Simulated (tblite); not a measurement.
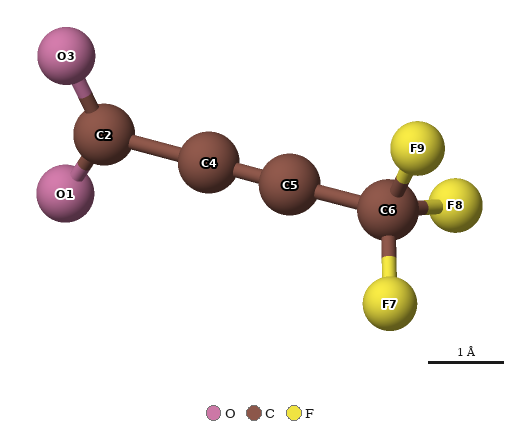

*The starting structure (ball-and-stick view, seen at a tilt; atoms are numbered from 1 in the order of the input).*

**Run report: C4F3O2 (charge −1), geometry relaxation**

C4F3O2, charge −1, SMILES O=C([O-])C#CC(F)(F)F, computed with GFN2-xTB geometry optimisation, gas phase (tblite 0.8.0).

It belongs to a series of runs on one base structure; here: H on C replaced by COO-.

The input:
```
{"job": {"kind": "relax", "xc": "GFN2-xTB", "basis": "xTB"}, "charge": -1, "multiplicity": 1}
O      2.970500     1.061800     0.111100
C      2.376000    -0.027100    -0.139800
O      2.902400    -1.144900    -0.449700
C      0.834900    -0.005200    -0.024500
C     -0.365000     0.001400     0.080000
C     -1.811900     0.023100     0.176400
F     -2.208100     0.499400     1.380300
F     -2.357000     0.817500    -0.767800
F     -2.328300    -1.220000     0.035900
```

The first line tells a small driver script what to run in tblite; the rest is the geometry in Å.

Run as:
```bash
OMP_NUM_THREADS=1 python <driver script> task.json out
```

The program's output:
```
step      E/eV     max force
  0    -845.65419    2.843
  1    -845.81221    1.325
  2    -845.81963    2.100
  3    -845.84647    0.422
  4    -845.85199    0.377
  5    -845.85317    0.260
  6    -845.85385    0.038
  7    -845.85394    0.022
  8    -845.85399    0.020
  9    -845.85400    0.013
 10    -845.85401    0.015
 11    -845.85403    0.013
 12    -845.85404    0.010
 13    -845.85404    0.008
```

Trajectory as extended XYZ (Å, eV, eV/Å), 14 frames, from step=0 to step=13:
```
9
Properties=species:S:1:pos:R:3:forces:R:3 step=0 energy=-845.65419
O     2.9705    1.0618    0.1111   -1.6050  -1.8110  -0.4360
C     2.3760   -0.0271   -0.1398    2.4440  -0.3700  -0.0510
O     2.9024   -1.1449   -0.4497   -1.6750   2.2180   0.5980
C     0.8349   -0.0052   -0.0245    0.8620  -0.0440  -0.1010
C    -0.3650    0.0014    0.0800    0.1440   0.0160  -0.0810
C    -1.8119    0.0231    0.1764    1.1180  -0.0230   0.0830
F    -2.2081    0.4994    1.3803   -0.4390  -0.1160  -0.1580
F    -2.3570    0.8175   -0.7678   -0.4180  -0.1640   0.1130
F    -2.3283   -1.2200    0.0359   -0.4310   0.2930   0.0340
9
Properties=species:S:1:pos:R:3:forces:R:3 step=1 energy=-845.81221
O     2.9476    1.0359    0.1049   -0.1370   0.5600   0.1140
C     2.4109   -0.0324   -0.1406    0.0720   0.2850   0.1750
O     2.8785   -1.1132   -0.4411   -0.0770  -0.8230  -0.2430
C     0.8472   -0.0058   -0.0259   -0.7190  -0.0270   0.0390
C    -0.3630    0.0016    0.0789    1.3150   0.0070  -0.1590
C    -1.7959    0.0227    0.1776    0.4190   0.0200   0.0340
F    -2.2144    0.4977    1.3780   -0.3100  -0.1080  -0.1490
F    -2.3630    0.8152   -0.7662   -0.2630  -0.1880   0.1540
F    -2.3345   -1.2158    0.0364   -0.3000   0.2740   0.0360
9
Properties=species:S:1:pos:R:3:forces:R:3 step=2 energy=-845.81963
O     2.9425    1.0395    0.1055    0.0320   0.6320   0.1370
C     2.4168   -0.0294   -0.1384   -0.1030  -0.2740   0.0010
O     2.8741   -1.1194   -0.4431   -0.1540  -0.3370  -0.1000
C     0.8396   -0.0062   -0.0256    2.0910  -0.0400  -0.1870
C    -0.3454    0.0018    0.0766   -1.7640   0.0310   0.1130
C    -1.7881    0.0229    0.1783    0.3300   0.0110  -0.0010
F    -2.2193    0.4961    1.3758   -0.1640  -0.1050  -0.1640
F    -2.3673    0.8124   -0.7639   -0.1160  -0.1890   0.1680
F    -2.3393   -1.2116    0.0370   -0.1530   0.2720   0.0340
9
Properties=species:S:1:pos:R:3:forces:R:3 step=3 energy=-845.84647
O     2.9410    1.0487    0.1074   -0.0830   0.1060   0.0220
C     2.4175   -0.0294   -0.1369    0.1300  -0.2850  -0.0520
O     2.8715   -1.1283   -0.4457   -0.2300   0.1940   0.0540
C     0.8511   -0.0068   -0.0269    0.4200  -0.0220  -0.0350
C    -0.3488    0.0021    0.0762    0.0750   0.0170  -0.0280
C    -1.7814    0.0232    0.1786   -0.0350   0.0120   0.0000
F    -2.2235    0.4942    1.3731   -0.1040  -0.0730  -0.1020
F    -2.3706    0.8092   -0.7612   -0.0700  -0.1340   0.1150
F    -2.3433   -1.2069    0.0375   -0.1040   0.1840   0.0260
9
Properties=species:S:1:pos:R:3:forces:R:3 step=4 energy=-845.85199
O     2.9379    1.0536    0.1084   -0.1200  -0.2170  -0.0470
C     2.4214   -0.0335   -0.1369    0.0100   0.3660   0.0910
O     2.8659   -1.1287   -0.4459    0.0420  -0.1440  -0.0390
C     0.8588   -0.0074   -0.0277    0.0410  -0.0110   0.0050
C    -0.3436    0.0025    0.0750    0.2150   0.0140  -0.0300
C    -1.7784    0.0235    0.1788   -0.0340   0.0120  -0.0070
F    -2.2275    0.4921    1.3702   -0.0510  -0.0310  -0.0200
F    -2.3737    0.8054   -0.7580   -0.0400  -0.0540   0.0350
F    -2.3472   -1.2016    0.0383   -0.0630   0.0660   0.0120
9
Properties=species:S:1:pos:R:3:forces:R:3 step=5 energy=-845.85317
O     2.9342    1.0533    0.1083    0.1250   0.1180   0.0300
C     2.4240   -0.0300   -0.1354   -0.1130  -0.2240  -0.0700
O     2.8632   -1.1316   -0.4468    0.0190   0.1080   0.0340
C     0.8648   -0.0079   -0.0282   -0.1800  -0.0030   0.0270
C    -0.3389    0.0029    0.0740    0.2050   0.0130  -0.0230
C    -1.7764    0.0238    0.1789   -0.0090  -0.0020  -0.0100
F    -2.2307    0.4905    1.3682   -0.0050   0.0000   0.0340
F    -2.3762    0.8025   -0.7557   -0.0140   0.0090  -0.0240
F    -2.3505   -1.1976    0.0388   -0.0290  -0.0200   0.0030
9
Properties=species:S:1:pos:R:3:forces:R:3 step=6 energy=-845.85385
O     2.9357    1.0536    0.1084    0.0220  -0.0240  -0.0030
C     2.4223   -0.0312   -0.1360   -0.0370  -0.0030  -0.0090
O     2.8642   -1.1306   -0.4464    0.0210   0.0280   0.0100
C     0.8634   -0.0079   -0.0279    0.0030  -0.0050   0.0100
C    -0.3387    0.0030    0.0740    0.0330   0.0130  -0.0100
C    -1.7770    0.0238    0.1787    0.0030   0.0010  -0.0040
F    -2.2302    0.4907    1.3688   -0.0060  -0.0090   0.0090
F    -2.3759    0.8030   -0.7563   -0.0130  -0.0060  -0.0070
F    -2.3503   -1.1984    0.0388   -0.0260   0.0050   0.0040
9
Properties=species:S:1:pos:R:3:forces:R:3 step=7 energy=-845.85394
O     2.9361    1.0532    0.1083    0.0100  -0.0190  -0.0030
C     2.4216   -0.0313   -0.1361   -0.0160   0.0150   0.0000
O     2.8646   -1.1301   -0.4463    0.0170   0.0050   0.0020
C     0.8636   -0.0080   -0.0278    0.0180  -0.0040   0.0070
C    -0.3383    0.0032    0.0738   -0.0040   0.0110  -0.0070
C    -1.7770    0.0238    0.1786    0.0050   0.0010  -0.0020
F    -2.2303    0.4906    1.3690   -0.0020  -0.0100   0.0020
F    -2.3761    0.8029   -0.7565   -0.0090  -0.0070  -0.0030
F    -2.3507   -1.1983    0.0389   -0.0190   0.0080   0.0040
9
Properties=species:S:1:pos:R:3:forces:R:3 step=8 energy=-845.85399
O     2.9366    1.0527    0.1083    0.0030  -0.0040  -0.0010
C     2.4208   -0.0311   -0.1363    0.0090   0.0080   0.0030
O     2.8652   -1.1297   -0.4461    0.0070  -0.0040  -0.0020
C     0.8641   -0.0081   -0.0275    0.0070  -0.0020   0.0050
C    -0.3378    0.0036    0.0735   -0.0180   0.0080  -0.0050
C    -1.7768    0.0238    0.1785    0.0000   0.0000   0.0000
F    -2.2305    0.4902    1.3691    0.0050  -0.0070  -0.0020
F    -2.3765    0.8026   -0.7565   -0.0040  -0.0050  -0.0010
F    -2.3515   -1.1980    0.0390   -0.0090   0.0060   0.0030
9
Properties=species:S:1:pos:R:3:forces:R:3 step=9 energy=-845.85400
O     2.9368    1.0526    0.1083    0.0030   0.0020   0.0000
C     2.4208   -0.0311   -0.1363    0.0130   0.0010   0.0020
O     2.8654   -1.1296   -0.4461    0.0040  -0.0030  -0.0020
C     0.8642   -0.0082   -0.0274   -0.0020  -0.0020   0.0060
C    -0.3378    0.0039    0.0734   -0.0100   0.0060  -0.0050
C    -1.7768    0.0238    0.1785   -0.0030   0.0000  -0.0010
F    -2.2304    0.4900    1.3691    0.0050  -0.0040   0.0000
F    -2.3767    0.8024   -0.7566   -0.0040  -0.0030  -0.0010
F    -2.3518   -1.1978    0.0391   -0.0060   0.0030   0.0020
9
Properties=species:S:1:pos:R:3:forces:R:3 step=10 energy=-845.85401
O     2.9372    1.0525    0.1082    0.0020   0.0080   0.0000
C     2.4211   -0.0310   -0.1362    0.0130  -0.0080   0.0020
O     2.8658   -1.1296   -0.4461   -0.0010   0.0000  -0.0020
C     0.8643   -0.0084   -0.0270   -0.0110  -0.0010   0.0050
C    -0.3380    0.0043    0.0730    0.0050   0.0010  -0.0050
C    -1.7769    0.0239    0.1784   -0.0070   0.0000  -0.0030
F    -2.2303    0.4896    1.3692    0.0050   0.0010   0.0030
F    -2.3771    0.8022   -0.7567   -0.0040   0.0020  -0.0010
F    -2.3525   -1.1975    0.0393   -0.0020  -0.0030   0.0000
9
Properties=species:S:1:pos:R:3:forces:R:3 step=11 energy=-845.85403
O     2.9375    1.0525    0.1082    0.0020   0.0080   0.0000
C     2.4215   -0.0311   -0.1362    0.0090  -0.0090   0.0020
O     2.8661   -1.1295   -0.4462   -0.0020   0.0010  -0.0010
C     0.8642   -0.0085   -0.0266   -0.0100   0.0000   0.0050
C    -0.3382    0.0047    0.0726    0.0100  -0.0030  -0.0050
C    -1.7770    0.0239    0.1783   -0.0070   0.0000  -0.0030
F    -2.2301    0.4893    1.3692    0.0030   0.0040   0.0040
F    -2.3774    0.8020   -0.7568   -0.0060   0.0040  -0.0010
F    -2.3530   -1.1973    0.0394    0.0000  -0.0060  -0.0010
9
Properties=species:S:1:pos:R:3:forces:R:3 step=12 energy=-845.85404
O     2.9378    1.0526    0.1081    0.0010   0.0030   0.0000
C     2.4221   -0.0311   -0.1360    0.0020  -0.0040   0.0020
O     2.8664   -1.1295   -0.4462   -0.0010   0.0010  -0.0010
C     0.8640   -0.0086   -0.0261   -0.0030   0.0000   0.0040
C    -0.3384    0.0050    0.0722    0.0080  -0.0050  -0.0040
C    -1.7773    0.0239    0.1782   -0.0030   0.0000  -0.0030
F    -2.2298    0.4892    1.3694    0.0020   0.0060   0.0020
F    -2.3778    0.8019   -0.7569   -0.0070   0.0050   0.0010
F    -2.3535   -1.1973    0.0395    0.0020  -0.0050  -0.0010
9
Properties=species:S:1:pos:R:3:forces:R:3 step=13 energy=-845.85404
O     2.9379    1.0526    0.1081    0.0000  -0.0010  -0.0010
C     2.4225   -0.0312   -0.1359   -0.0030   0.0000   0.0020
O     2.8666   -1.1296   -0.4463    0.0000   0.0010   0.0000
C     0.8640   -0.0087   -0.0258    0.0030   0.0000   0.0040
C    -0.3385    0.0050    0.0719    0.0020  -0.0060  -0.0040
C    -1.7775    0.0239    0.1780    0.0000   0.0000  -0.0020
F    -2.2296    0.4892    1.3695    0.0010   0.0050  -0.0010
F    -2.3782    0.8020   -0.7569   -0.0070   0.0030   0.0030
F    -2.3537   -1.1974    0.0395    0.0030  -0.0020  -0.0010
```

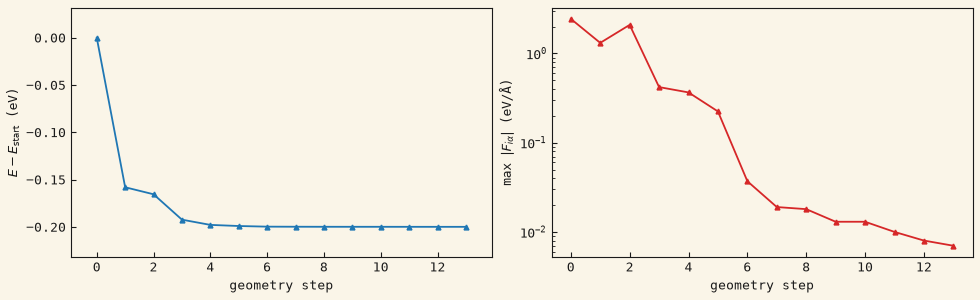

*Progress of the relaxation, step by step (steps are counted from 0).*

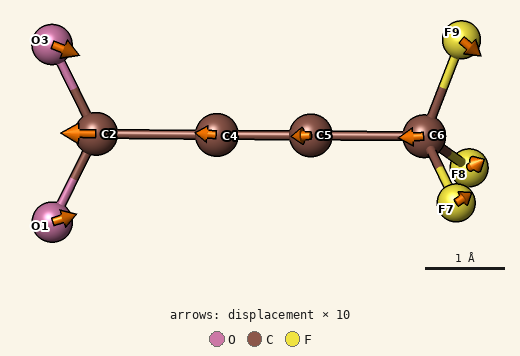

*The starting structure with the displacements as orange arrows, magnified 10 times (ball-and-stick view, seen at a tilt). The two geometries are laid on each other by the best rigid fit.*

Over 13 geometry steps the energy falls by 0.200 eV. Largest force component: 2.4 eV/Å at the start, 0.007 eV/Å at the end. The atom that moves furthest after the best rigid fit is C2 (0.047 Å). By element the largest moves are C 0.047 Å, O 0.039 Å, F 0.034 Å. Among the contacts that change: C2–O3 1.274 → 1.225 Å, C2–C4 1.546 → 1.563 Å, C5–C6 1.450 → 1.443 Å. Among the angles that change: O1–C2–O3 127.5° → 133.8°, O1–C2–C4 116.2° → 113.1°, F7–C6–F9 107.7° → 104.9°. (Atoms are counted from 1 in the order of the input.)

Results in brief:

```tsv
quantity	value
outcome	converged
total energy	−845.8540 eV
hardware	1 CPU thread, shared host
peak memory	0.17 GiB
```

The GFN2-xTB geometry optimisation behind this (9 atoms in its input) needed 0.06 s of wall time on one thread of Arm Neoverse V1. The machine was shared with other jobs, which can slow a run.
